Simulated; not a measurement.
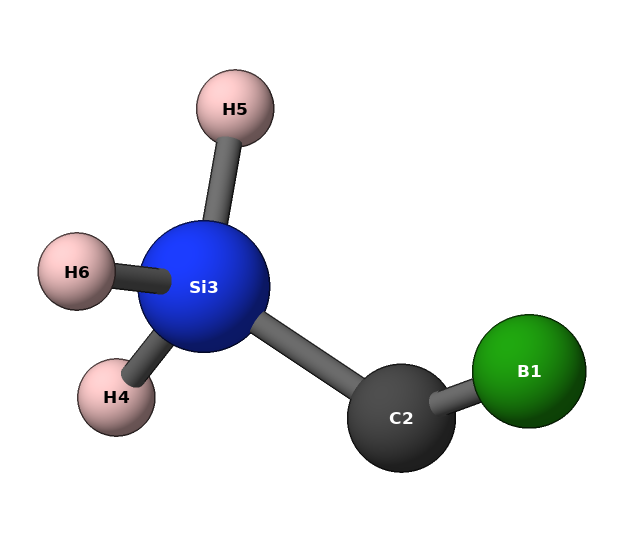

The questions are on Mulliken charges. Computed geometry: PBE-D4/def2-SVP optimisation. No frequency run is at hand to confirm it as a minimum. Level of theory: RKS PBE-D4/def2-SVP.

### Which atom carries the highest charge (most positive or least negative)?

Si3 (0.30 e).

### And the lowest?

C2 (−0.14 e).

List the Mulliken charges.

| atom | value (e) |
| --- | --- |
| B1 | −0.04 |
| C2 | −0.14 |
| Si3 | 0.30 |
| H4 | −0.03 |
| H5 | −0.04 |
| H6 | −0.04 |

Mulliken values depend strongly on the basis set and can even reverse the polarity of a bond.

Timing: the run behind this (6 atoms in its input) took 7 s of wall time on 2 threads of Arm Neoverse V2. The host was shared with other jobs. The program was a development build.
